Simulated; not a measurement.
HfH₂ClOF₃: molecular dynamics (part 1 of 3)

HfH₂ClOF₃, computed with RKS B3LYP/def2-SVP.

It belongs to a series of runs on one base structure; here: dynamics from the highest image of the converged band. Figures and captions count atoms from 1; the log counts them from 0 in places.

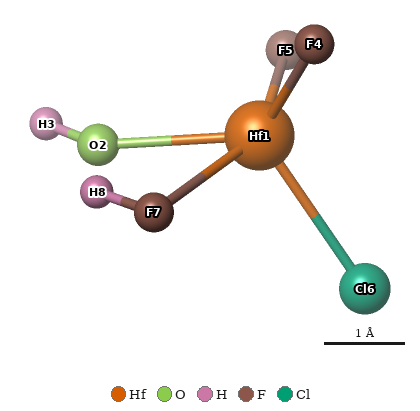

Fig. 1: The starting structure (ball-and-stick view, seen at a tilt; atoms are numbered from 1 in the order of the input). Sticks mark near contacts. Bond lengths as drawn: Cl–Hf 2.37 Å, F–H 1.07 Å, F–Hf 1.91 to 2.25 Å, Hf–O 2.07 Å and H–O 0.96 Å.

## Input file
```yaml
crystal:
  periodic: [false, false, false]
  atoms:
    - { symbol: Hf, position_ang: [0.019455, -0.292063, -0.003372] }
    - { symbol: O, position_ang: [-0.23211, -0.329561, 2.048361] }
    - { symbol: H, position_ang: [-0.636453, 0.168785, 2.766198] }
    - { symbol: F, position_ang: [1.702179, 0.134937, -0.800064] }
    - { symbol: F, position_ang: [-0.872845, 1.388951, -0.166343] }
    - { symbol: Cl, position_ang: [-1.31558, -1.741345, -1.314261] }
    - { symbol: F, position_ang: [1.027841, -1.929711, 1.154812] }
    - { symbol: H, position_ang: [0.542915, -1.400294, 1.944368] }
basis:
  gaussian: { orbitals: def2-SVP }
hamiltonian:
  xc: b3lyp
md:
  timestep: 0.5
  n_steps: 200
  ensemble: nve
  temperature: 100.0
  initial_velocities: maxwell_boltzmann
  seed: 6320
```

Hardware: 4 threads of AMD EPYC (Zen 3), 24 GiB of memory available, shared host.

Launched with:
```bash
dft run input.yaml --threads 4 --pin off --max-ram 5120MiB --backend cpu --events-out ev --progress --plain --runs-dir out
```

## Log
```
Engine: dft, x86_64-unknown-linux-gnu
Functional definition: B3LYP
  parameter a0 = 0.2
  parameter ax = 0.72
  parameter ac = 0.81
  exchange = (1 - a0 - ax)*slater_x + ax*b88_x + a0*exact_x
  correlation = (1 - ac)*vwn_rpa_c + ac*lyp_c
1177 factors; integrals over basis functions are off by at most 3.8e-4 eV
mean field evaluation 1: about -24048.4929 eV, gradient 7.4e1 eV
mean field evaluation 2: about -24008.7021 eV, gradient 1.7e2 eV
mean field evaluation 4: about -24057.6155 eV, gradient 9.1e0 eV
mean field evaluation 8: about -24057.7795 eV, gradient 7.2e-1 eV
mean field evaluation 16: about -24057.7804 eV, gradient 1.2e-4 eV
mean field -24057.78037680 eV, -884.1071218982 hartree, gradient 6.5e-6 eV, S^2 0.000000; 0 other end points of the search recorded, 0 dependent functions left out
the calculation of the forces begins
reference -24057.78070183 eV, -884.1071338428 hartree; 33, 33 occupied and 83, 83 virtual orbitals, 1177 factors
md step     0: t =     0.00 fs  T =   100.0 K  F+E_penalty+E_count = -24057.78037680 eV  E_kin = 0.077556 eV  conserved = -24057.70282080 eV  (29 SCF iters)
these checks for a lower state are left out or cut short: starts, cluster_reference, orbital_swaps, neighbouring_geometries, increment
1177 factors; integrals over basis functions are off by at most 3.8e-4 eV
mean field -24057.78003906 eV, -884.1071094863 hartree, gradient 1.3e-5 eV, S^2 0.000000; 0 other end points of the search recorded, 0 dependent functions left out
the calculation of the forces begins
reference -24057.78036414 eV, -884.1071214329 hartree; 33, 33 occupied and 83, 83 virtual orbitals, 1177 factors
md step     1: t =     0.50 fs  T =    99.6 K  F+E_penalty+E_count = -24057.78003906 eV  E_kin = 0.077221 eV  conserved = -24057.70281782 eV  (32 SCF iters)
[... from here on the SCF iterations and repeated set-up lines of each step are left out, up to the last step ...]
md step     2: t =     1.00 fs  T =    98.1 K  F+E_penalty+E_count = -24057.77890661 eV  E_kin = 0.076096 eV  conserved = -24057.70281050 eV  (32 SCF iters)
md step     3: t =     1.50 fs  T =    95.8 K  F+E_penalty+E_count = -24057.77708767 eV  E_kin = 0.074287 eV  conserved = -24057.70280097 eV  (32 SCF iters)
md step     4: t =     2.00 fs  T =    92.8 K  F+E_penalty+E_count = -24057.77472989 eV  E_kin = 0.071939 eV  conserved = -24057.70279073 eV  (32 SCF iters)
md step     5: t =     2.50 fs  T =    89.2 K  F+E_penalty+E_count = -24057.77199487 eV  E_kin = 0.069214 eV  conserved = -24057.70278093 eV  (32 SCF iters)
md step     6: t =     3.00 fs  T =    85.4 K  F+E_penalty+E_count = -24057.76903919 eV  E_kin = 0.066267 eV  conserved = -24057.70277209 eV  (32 SCF iters)
md step     7: t =     3.50 fs  T =    81.5 K  F+E_penalty+E_count = -24057.76600575 eV  E_kin = 0.063241 eV  conserved = -24057.70276429 eV  (32 SCF iters)
md step     8: t =     4.00 fs  T =    77.7 K  F+E_penalty+E_count = -24057.76302134 eV  E_kin = 0.060264 eV  conserved = -24057.70275766 eV  (32 SCF iters)
md step     9: t =     4.50 fs  T =    74.1 K  F+E_penalty+E_count = -24057.76019415 eV  E_kin = 0.057442 eV  conserved = -24057.70275260 eV  (32 SCF iters)
md step    10: t =     5.00 fs  T =    70.7 K  F+E_penalty+E_count = -24057.75760654 eV  E_kin = 0.054857 eV  conserved = -24057.70274991 eV  (32 SCF iters)
md step    11: t =     5.50 fs  T =    67.8 K  F+E_penalty+E_count = -24057.75530249 eV  E_kin = 0.052552 eV  conserved = -24057.70275044 eV  (32 SCF iters)
md step    12: t =     6.00 fs  T =    65.1 K  F+E_penalty+E_count = -24057.75327442 eV  E_kin = 0.050520 eV  conserved = -24057.70275467 eV  (32 SCF iters)
md step    13: t =     6.50 fs  T =    62.8 K  F+E_penalty+E_count = -24057.75145622 eV  E_kin = 0.048694 eV  conserved = -24057.70276233 eV  (33 SCF iters)
md step    14: t =     7.00 fs  T =    60.5 K  F+E_penalty+E_count = -24057.74972868 eV  E_kin = 0.046957 eV  conserved = -24057.70277217 eV  (33 SCF iters)
md step    15: t =     7.50 fs  T =    58.2 K  F+E_penalty+E_count = -24057.74793965 eV  E_kin = 0.045157 eV  conserved = -24057.70278221 eV  (32 SCF iters)
md step    16: t =     8.00 fs  T =    55.6 K  F+E_penalty+E_count = -24057.74593621 eV  E_kin = 0.043146 eV  conserved = -24057.70279012 eV  (32 SCF iters)
md step    17: t =     8.50 fs  T =    52.6 K  F+E_penalty+E_count = -24057.74360167 eV  E_kin = 0.040808 eV  conserved = -24057.70279366 eV  (32 SCF iters)
md step    18: t =     9.00 fs  T =    49.1 K  F+E_penalty+E_count = -24057.74088894 eV  E_kin = 0.038097 eV  conserved = -24057.70279183 eV  (31 SCF iters)
md step    19: t =     9.50 fs  T =    45.2 K  F+E_penalty+E_count = -24057.73783975 eV  E_kin = 0.035056 eV  conserved = -24057.70278417 eV  (32 SCF iters)
md step    20: t =    10.00 fs  T =    41.0 K  F+E_penalty+E_count = -24057.73458801 eV  E_kin = 0.031817 eV  conserved = -24057.70277135 eV  (32 SCF iters)
md step    21: t =    10.50 fs  T =    36.9 K  F+E_penalty+E_count = -24057.73134533 eV  E_kin = 0.028590 eV  conserved = -24057.70275565 eV  (32 SCF iters)
md step    22: t =    11.00 fs  T =    33.0 K  F+E_penalty+E_count = -24057.72836957 eV  E_kin = 0.025630 eV  conserved = -24057.70273934 eV  (32 SCF iters)
md step    23: t =    11.50 fs  T =    29.9 K  F+E_penalty+E_count = -24057.72592517 eV  E_kin = 0.023200 eV  conserved = -24057.70272531 eV  (33 SCF iters)
md step    24: t =    12.00 fs  T =    27.7 K  F+E_penalty+E_count = -24057.72423736 eV  E_kin = 0.021521 eV  conserved = -24057.70271637 eV  (25 SCF iters)
md step    25: t =    12.50 fs  T =    26.7 K  F+E_penalty+E_count = -24057.72344865 eV  E_kin = 0.020734 eV  conserved = -24057.70271469 eV  (25 SCF iters)
md step    26: t =    13.00 fs  T =    26.9 K  F+E_penalty+E_count = -24057.72358596 eV  E_kin = 0.020865 eV  conserved = -24057.70272115 eV  (24 SCF iters)
md step    27: t =    13.50 fs  T =    28.1 K  F+E_penalty+E_count = -24057.72454776 eV  E_kin = 0.021813 eV  conserved = -24057.70273491 eV  (24 SCF iters)
md step    28: t =    14.00 fs  T =    30.1 K  F+E_penalty+E_count = -24057.72611745 eV  E_kin = 0.023364 eV  conserved = -24057.70275368 eV  (25 SCF iters)
md step    29: t =    14.50 fs  T =    32.5 K  F+E_penalty+E_count = -24057.72800157 eV  E_kin = 0.025228 eV  conserved = -24057.70277352 eV  (34 SCF iters)
md step    30: t =    15.00 fs  T =    34.9 K  F+E_penalty+E_count = -24057.72988722 eV  E_kin = 0.027097 eV  conserved = -24057.70279064 eV  (34 SCF iters)
md step    31: t =    15.50 fs  T =    37.0 K  F+E_penalty+E_count = -24057.73150274 eV  E_kin = 0.028701 eV  conserved = -24057.70280153 eV  (33 SCF iters)
md step    32: t =    16.00 fs  T =    38.5 K  F+E_penalty+E_count = -24057.73267134 eV  E_kin = 0.029867 eV  conserved = -24057.70280449 eV  (34 SCF iters)
md step    33: t =    16.50 fs  T =    39.4 K  F+E_penalty+E_count = -24057.73334291 eV  E_kin = 0.030544 eV  conserved = -24057.70279896 eV  (34 SCF iters)
md step    34: t =    17.00 fs  T =    39.7 K  F+E_penalty+E_count = -24057.73360179 eV  E_kin = 0.030816 eV  conserved = -24057.70278625 eV  (34 SCF iters)
md step    35: t =    17.50 fs  T =    39.8 K  F+E_penalty+E_count = -24057.73364640 eV  E_kin = 0.030877 eV  conserved = -24057.70276912 eV  (33 SCF iters)
md step    36: t =    18.00 fs  T =    40.0 K  F+E_penalty+E_count = -24057.73374588 eV  E_kin = 0.030995 eV  conserved = -24057.70275121 eV  (34 SCF iters)
md step    37: t =    18.50 fs  T =    40.5 K  F+E_penalty+E_count = -24057.73418269 eV  E_kin = 0.031446 eV  conserved = -24057.70273620 eV  (34 SCF iters)
md step    38: t =    19.00 fs  T =    41.9 K  F+E_penalty+E_count = -24057.73519390 eV  E_kin = 0.032467 eV  conserved = -24057.70272717 eV  (31 SCF iters)
md step    39: t =    19.50 fs  T =    44.1 K  F+E_penalty+E_count = -24057.73692317 eV  E_kin = 0.034197 eV  conserved = -24057.70272571 eV  (33 SCF iters)
md step    40: t =    20.00 fs  T =    47.3 K  F+E_penalty+E_count = -24057.73939410 eV  E_kin = 0.036662 eV  conserved = -24057.70273206 eV  (34 SCF iters)
md step    41: t =    20.50 fs  T =    51.3 K  F+E_penalty+E_count = -24057.74250656 eV  E_kin = 0.039761 eV  conserved = -24057.70274512 eV  (32 SCF iters)
md step    42: t =    21.00 fs  T =    55.8 K  F+E_penalty+E_count = -24057.74605384 eV  E_kin = 0.043291 eV  conserved = -24057.70276309 eV  (32 SCF iters)
md step    43: t =    21.50 fs  T =    60.6 K  F+E_penalty+E_count = -24057.74975329 eV  E_kin = 0.046970 eV  conserved = -24057.70278352 eV  (32 SCF iters)
md step    44: t =    22.00 fs  T =    65.1 K  F+E_penalty+E_count = -24057.75328570 eV  E_kin = 0.050482 eV  conserved = -24057.70280369 eV  (32 SCF iters)
md step    45: t =    22.50 fs  T =    69.0 K  F+E_penalty+E_count = -24057.75633930 eV  E_kin = 0.053519 eV  conserved = -24057.70282059 eV  (32 SCF iters)
md step    46: t =    23.00 fs  T =    72.0 K  F+E_penalty+E_count = -24057.75865749 eV  E_kin = 0.055826 eV  conserved = -24057.70283113 eV  (32 SCF iters)
md step    47: t =    23.50 fs  T =    73.8 K  F+E_penalty+E_count = -24057.76008693 eV  E_kin = 0.057254 eV  conserved = -24057.70283262 eV  (33 SCF iters)
md step    48: t =    24.00 fs  T =    74.5 K  F+E_penalty+E_count = -24057.76061792 eV  E_kin = 0.057794 eV  conserved = -24057.70282369 eV  (32 SCF iters)
md step    49: t =    24.50 fs  T =    74.3 K  F+E_penalty+E_count = -24057.76040309 eV  E_kin = 0.057598 eV  conserved = -24057.70280533 eV  (32 SCF iters)
md step    50: t =    25.00 fs  T =    73.4 K  F+E_penalty+E_count = -24057.75973952 eV  E_kin = 0.056958 eV  conserved = -24057.70278144 eV  (33 SCF iters)
md step    51: t =    25.50 fs  T =    72.5 K  F+E_penalty+E_count = -24057.75900675 eV  E_kin = 0.056248 eV  conserved = -24057.70275830 eV  (33 SCF iters)
md step    52: t =    26.00 fs  T =    72.0 K  F+E_penalty+E_count = -24057.75856937 eV  E_kin = 0.055827 eV  conserved = -24057.70274275 eV  (33 SCF iters)
md step    53: t =    26.50 fs  T =    72.1 K  F+E_penalty+E_count = -24057.75867154 eV  E_kin = 0.055932 eV  conserved = -24057.70273982 eV  (34 SCF iters)
md step    54: t =    27.00 fs  T =    73.0 K  F+E_penalty+E_count = -24057.75936008 eV  E_kin = 0.056609 eV  conserved = -24057.70275065 eV  (34 SCF iters)
md step    55: t =    27.50 fs  T =    74.4 K  F+E_penalty+E_count = -24057.76046615 eV  E_kin = 0.057694 eV  conserved = -24057.70277205 eV  (33 SCF iters)
md step    56: t =    28.00 fs  T =    75.9 K  F+E_penalty+E_count = -24057.76165343 eV  E_kin = 0.058856 eV  conserved = -24057.70279773 eV  (33 SCF iters)
md step    57: t =    28.50 fs  T =    77.0 K  F+E_penalty+E_count = -24057.76251457 eV  E_kin = 0.059694 eV  conserved = -24057.70282071 eV  (29 SCF iters)
md step    58: t =    29.00 fs  T =    77.2 K  F+E_penalty+E_count = -24057.76268079 eV  E_kin = 0.059846 eV  conserved = -24057.70283516 eV  (32 SCF iters)
md step    59: t =    29.50 fs  T =    76.2 K  F+E_penalty+E_count = -24057.76191115 eV  E_kin = 0.059073 eV  conserved = -24057.70283850 eV  (32 SCF iters)
md step    60: t =    30.00 fs  T =    73.9 K  F+E_penalty+E_count = -24057.76013712 eV  E_kin = 0.057306 eV  conserved = -24057.70283111 eV  (32 SCF iters)
md step    61: t =    30.50 fs  T =    70.5 K  F+E_penalty+E_count = -24057.75745962 eV  E_kin = 0.054644 eV  conserved = -24057.70281573 eV  (32 SCF iters)
md step    62: t =    31.00 fs  T =    66.2 K  F+E_penalty+E_count = -24057.75410859 eV  E_kin = 0.051312 eV  conserved = -24057.70279623 eV  (33 SCF iters)
md step    63: t =    31.50 fs  T =    61.4 K  F+E_penalty+E_count = -24057.75038332 eV  E_kin = 0.047607 eV  conserved = -24057.70277644 eV  (32 SCF iters)
md step    64: t =    32.00 fs  T =    56.5 K  F+E_penalty+E_count = -24057.74659240 eV  E_kin = 0.043833 eV  conserved = -24057.70275924 eV  (33 SCF iters)
md step    65: t =    32.50 fs  T =    51.9 K  F+E_penalty+E_count = -24057.74300707 eV  E_kin = 0.040261 eV  conserved = -24057.70274626 eV  (33 SCF iters)
md step    66: t =    33.00 fs  T =    47.8 K  F+E_penalty+E_count = -24057.73983407 eV  E_kin = 0.037096 eV  conserved = -24057.70273795 eV  (33 SCF iters)
md step    67: t =    33.50 fs  T =    44.4 K  F+E_penalty+E_count = -24057.73720683 eV  E_kin = 0.034473 eV  conserved = -24057.70273406 eV  (33 SCF iters)
md step    68: t =    34.00 fs  T =    41.8 K  F+E_penalty+E_count = -24057.73518835 eV  E_kin = 0.032454 eV  conserved = -24057.70273421 eV  (33 SCF iters)
md step    69: t =    34.50 fs  T =    40.0 K  F+E_penalty+E_count = -24057.73377738 eV  E_kin = 0.031039 eV  conserved = -24057.70273801 eV  (33 SCF iters)
md step    70: t =    35.00 fs  T =    38.9 K  F+E_penalty+E_count = -24057.73291295 eV  E_kin = 0.030168 eV  conserved = -24057.70274538 eV  (33 SCF iters)
md step    71: t =    35.50 fs  T =    38.3 K  F+E_penalty+E_count = -24057.73247653 eV  E_kin = 0.029720 eV  conserved = -24057.70275631 eV  (33 SCF iters)
md step    72: t =    36.00 fs  T =    38.1 K  F+E_penalty+E_count = -24057.73229653 eV  E_kin = 0.029527 eV  conserved = -24057.70276965 eV  (33 SCF iters)
md step    73: t =    36.50 fs  T =    37.9 K  F+E_penalty+E_count = -24057.73216575 eV  E_kin = 0.029382 eV  conserved = -24057.70278354 eV  (32 SCF iters)
md step    74: t =    37.00 fs  T =    37.5 K  F+E_penalty+E_count = -24057.73187459 eV  E_kin = 0.029080 eV  conserved = -24057.70279473 eV  (32 SCF iters)
md step    75: t =    37.50 fs  T =    36.7 K  F+E_penalty+E_count = -24057.73126095 eV  E_kin = 0.028461 eV  conserved = -24057.70279969 eV  (30 SCF iters)
md step    76: t =    38.00 fs  T =    35.4 K  F+E_penalty+E_count = -24057.73026461 eV  E_kin = 0.027469 eV  conserved = -24057.70279562 eV  (33 SCF iters)
md step    77: t =    38.50 fs  T =    33.8 K  F+E_penalty+E_count = -24057.72896927 eV  E_kin = 0.026187 eV  conserved = -24057.70278189 eV  (33 SCF iters)
md step    78: t =    39.00 fs  T =    32.0 K  F+E_penalty+E_count = -24057.72761174 eV  E_kin = 0.024852 eV  conserved = -24057.70276007 eV  (33 SCF iters)
md step    79: t =    39.50 fs  T =    30.7 K  F+E_penalty+E_count = -24057.72654877 eV  E_kin = 0.023813 eV  conserved = -24057.70273531 eV  (33 SCF iters)
md step    80: t =    40.00 fs  T =    30.3 K  F+E_penalty+E_count = -24057.72617728 eV  E_kin = 0.023463 eV  conserved = -24057.70271439 eV  (33 SCF iters)
md step    81: t =    40.50 fs  T =    31.1 K  F+E_penalty+E_count = -24057.72682867 eV  E_kin = 0.024125 eV  conserved = -24057.70270386 eV  (33 SCF iters)
md step    82: t =    41.00 fs  T =    33.5 K  F+E_penalty+E_count = -24057.72866786 eV  E_kin = 0.025960 eV  conserved = -24057.70270767 eV  (33 SCF iters)
md step    83: t =    41.50 fs  T =    37.3 K  F+E_penalty+E_count = -24057.73163367 eV  E_kin = 0.028908 eV  conserved = -24057.70272553 eV  (33 SCF iters)
md step    84: t =    42.00 fs  T =    42.2 K  F+E_penalty+E_count = -24057.73544462 eV  E_kin = 0.032692 eV  conserved = -24057.70275288 eV  (33 SCF iters)
md step    85: t =    42.50 fs  T =    47.6 K  F+E_penalty+E_count = -24057.73966981 eV  E_kin = 0.036887 eV  conserved = -24057.70278259 eV  (33 SCF iters)
md step    86: t =    43.00 fs  T =    52.9 K  F+E_penalty+E_count = -24057.74383911 eV  E_kin = 0.041031 eV  conserved = -24057.70280763 eV  (33 SCF iters)
md step    87: t =    43.50 fs  T =    57.7 K  F+E_penalty+E_count = -24057.74755326 eV  E_kin = 0.044730 eV  conserved = -24057.70282310 eV  (33 SCF iters)
md step    88: t =    44.00 fs  T =    61.5 K  F+E_penalty+E_count = -24057.75056126 eV  E_kin = 0.047734 eV  conserved = -24057.70282723 eV  (33 SCF iters)
md step    89: t =    44.50 fs  T =    64.4 K  F+E_penalty+E_count = -24057.75278986 eV  E_kin = 0.049969 eV  conserved = -24057.70282102 eV  (32 SCF iters)
md step    90: t =    45.00 fs  T =    66.4 K  F+E_penalty+E_count = -24057.75433009 eV  E_kin = 0.051523 eV  conserved = -24057.70280717 eV  (32 SCF iters)
md step    91: t =    45.50 fs  T =    67.8 K  F+E_penalty+E_count = -24057.75539630 eV  E_kin = 0.052607 eV  conserved = -24057.70278902 eV  (33 SCF iters)
md step    92: t =    46.00 fs  T =    69.0 K  F+E_penalty+E_count = -24057.75627374 eV  E_kin = 0.053504 eV  conserved = -24057.70277021 eV  (33 SCF iters)
md step    93: t =    46.50 fs  T =    70.3 K  F+E_penalty+E_count = -24057.75726258 eV  E_kin = 0.054509 eV  conserved = -24057.70275365 eV  (32 SCF iters)
md step    94: t =    47.00 fs  T =    72.1 K  F+E_penalty+E_count = -24057.75862520 eV  E_kin = 0.055883 eV  conserved = -24057.70274269 eV  (29 SCF iters)
md step    95: t =    47.50 fs  T =    74.5 K  F+E_penalty+E_count = -24057.76053431 eV  E_kin = 0.057794 eV  conserved = -24057.70274011 eV  (32 SCF iters)
md step    96: t =    48.00 fs  T =    77.7 K  F+E_penalty+E_count = -24057.76302923 eV  E_kin = 0.060282 eV  conserved = -24057.70274773 eV  (32 SCF iters)
md step    97: t =    48.50 fs  T =    81.5 K  F+E_penalty+E_count = -24057.76598783 eV  E_kin = 0.063222 eV  conserved = -24057.70276576 eV  (32 SCF iters)
md step    98: t =    49.00 fs  T =    85.5 K  F+E_penalty+E_count = -24057.76912518 eV  E_kin = 0.066333 eV  conserved = -24057.70279215 eV  (32 SCF iters)
md step    99: t =    49.50 fs  T =    89.2 K  F+E_penalty+E_count = -24057.77202850 eV  E_kin = 0.069206 eV  conserved = -24057.70282230 eV  (32 SCF iters)
md step   100: t =    50.00 fs  T =    92.0 K  F+E_penalty+E_count = -24057.77423205 eV  E_kin = 0.071383 eV  conserved = -24057.70284943 eV  (32 SCF iters)
md step   101: t =    50.50 fs  T =    93.4 K  F+E_penalty+E_count = -24057.77532455 eV  E_kin = 0.072459 eV  conserved = -24057.70286591 eV  (32 SCF iters)
md step   102: t =    51.00 fs  T =    93.1 K  F+E_penalty+E_count = -24057.77506787 eV  E_kin = 0.072202 eV  conserved = -24057.70286541 eV  (32 SCF iters)
md step   103: t =    51.50 fs  T =    91.1 K  F+E_penalty+E_count = -24057.77349224 eV  E_kin = 0.070647 eV  conserved = -24057.70284561 eV  (32 SCF iters)
md step   104: t =    52.00 fs  T =    87.8 K  F+E_penalty+E_count = -24057.77092705 eV  E_kin = 0.068117 eV  conserved = -24057.70281035 eV  (32 SCF iters)
md step   105: t =    52.50 fs  T =    84.0 K  F+E_penalty+E_count = -24057.76793642 eV  E_kin = 0.065167 eV  conserved = -24057.70276984 eV  (33 SCF iters)
md step   106: t =    53.00 fs  T =    80.5 K  F+E_penalty+E_count = -24057.76515969 eV  E_kin = 0.062422 eV  conserved = -24057.70273739 eV  (32 SCF iters)
```

The B3LYP/def2-SVP dynamics run behind this (8 atoms in its input) needed 6.4 min of wall time on 4 threads of AMD EPYC 7B13 (Zen 3). The machine was shared, and the program was a development build.
